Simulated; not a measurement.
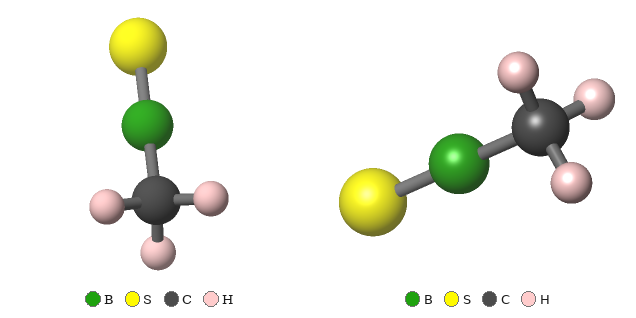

Both panels show the same species.

Computed geometry: PBE0-D4/def2-TZVP optimisation.

**Give the formula.**

CH₃BS, 6 atoms: 1 carbon, 3 hydrogen, 1 boron and 1 sulfur.

**Count the bonded pairs by element.**

3 C–H, 1 B–S, 1 C–B. Sticks follow a distance rule.

The parts below concern this one geometry. Atoms keep their numbers from picture to picture.

**Electronic properties**

Method: RKS PBE0-D4/def2-TZVPP.

**Estimate the HOMO–LUMO gap.**

7.49 eV.

**Estimate the HOMO energy (Kohn–Sham orbital).**

−7.96 eV.

**Thermal motion**

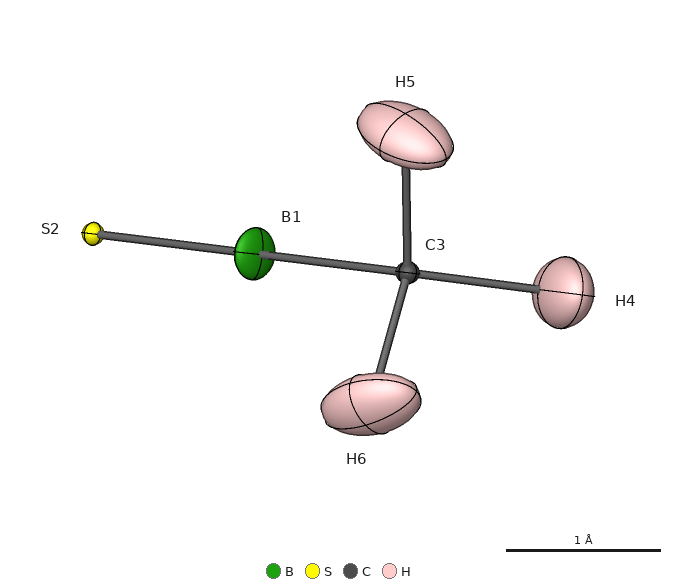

Displacement ellipsoids at the 50 % level, enlarged 1.5 times, from the internal vibrations of the free molecule (harmonic, no overall translation or rotation; no half-axis is drawn under 0.075 Å). Vibrations computed with RKS PBE0-D4/def2-TZVP. Temperature: 298 K.

Give the displacement parameters, one line for each set of equivalent atoms.

```csv
atom,U_eq (Å²),rms amplitudes (Å)
B1,0.0039,"0.029, 0.073, 0.073"
S2,0.00024,"0.014, 0.014, 0.018"
C3,0.00086,"0.025, 0.025, 0.037"
"H4, H5, H6",0.0139,"0.075, 0.101, 0.161"
```

**Dipole moment**

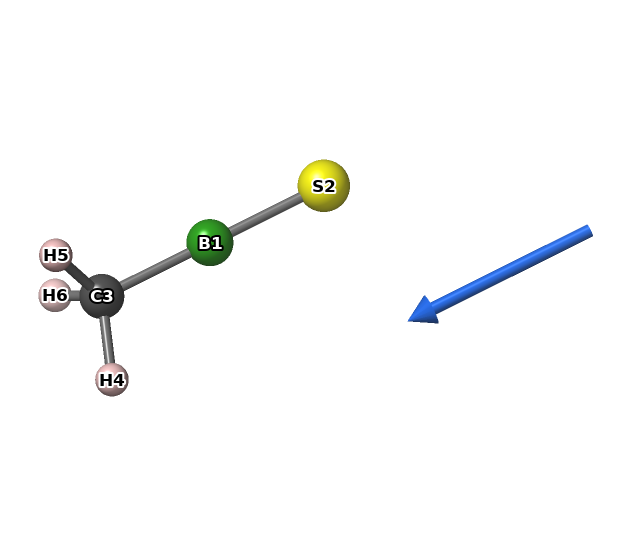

The arrow beside the molecule shows the direction of the dipole moment, from the negative to the positive end (its length means nothing). Method: RKS PBE0-D4/def2-TZVP.

**Estimate the dipole moment.**

2.77 D; it points from the side of S2 to the side of H4, H5, H6 (the outermost atoms at the two ends).

**Charges**

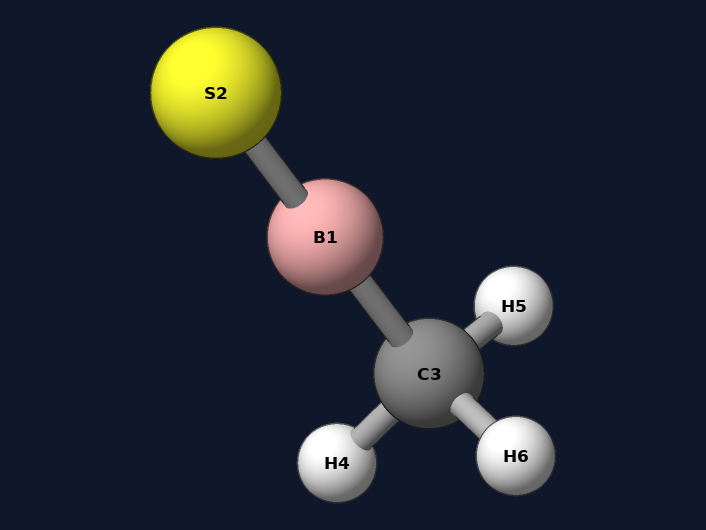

The questions are on Mulliken charges. Level of theory: RKS PBE0-D4/def2-TZVP.

**Which atom carries the highest charge (most positive or least negative)?**

H4, H5, H6 (0.17 e).

**And the lowest?**

C3 (−0.39 e).

List the Mulliken charges.

| atom | value (e) |
| --- | --- |
| B1 | 0.03 |
| S2 | −0.14 |
| C3 | −0.39 |
| H4 | 0.17 |
| H5 | 0.17 |
| H6 | 0.17 |

Mulliken values depend strongly on the basis set and can even reverse the polarity of a bond.

Wall-clock times with 6 atoms in the input: PBE0-D4/def2-TZVPP, 0.5 s; PBE0-D4/def2-TZVP relaxation, 1.9 s; PBE0-D4/def2-TZVP vibrational analysis, 13 s. They ran on 4 threads of AMD EPYC 9R45. Launch command: `dft run in.yaml --threads 4 --pin off --events-out ev --progress --plain --max-ram 9574MiB`. The times give a sense of scale, and aren't a controlled comparison. The hosts were shared, so the times are rough. The program was a development build.
